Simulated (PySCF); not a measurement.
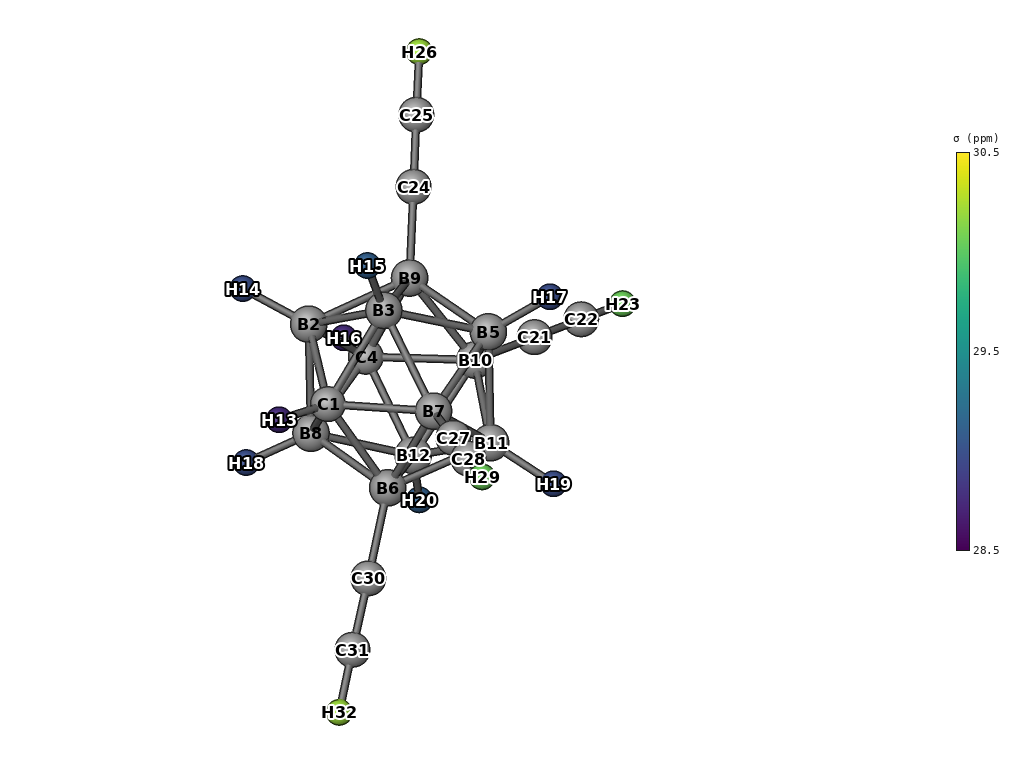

Atoms are coloured by their isotropic NMR shieldings (H only, the others grey). The geometry was computed by an optimisation with GFN2-xTB. No frequency run is at hand to confirm it as a minimum. Method: GIAO B97-D/pcSseg-1 NMR shielding, non-relativistic, gas phase (PySCF 2.14.0).

Which H atom is the most shielded (lowest chemical shift)?

Answer. H26, H32 (30.20 ppm).

Which H atom is the least shielded (highest chemical shift)?

Answer. H13, H16 (28.75 ppm).

How wide is the range of H shifts?

Answer. 1.45 ppm.

List the isotropic NMR shieldings of the H atoms.

| atom | σ (ppm) |
| --- | --- |
| H13 | 28.75 |
| H14 | 28.99 |
| H15 | 29.11 |
| H16 | 28.75 |
| H17 | 28.98 |
| H18 | 28.99 |
| H19 | 28.98 |
| H20 | 29.11 |
| H23 | 30.05 |
| H26 | 30.20 |
| H29 | 30.05 |
| H32 | 30.20 |

The geometry is semi-empirical. Around B such bond lengths and angles can be off by a tenth of an ångström or more and by several degrees, and values that hang on the shape move with them.

Run time: the B97-D/pcSseg-1 NMR shielding run behind this (32 atoms in its input) took 86 s (wall time) on one thread of Arm Neoverse N1, with a peak memory of 0.64 GiB. The host was shared, so the time is rough.
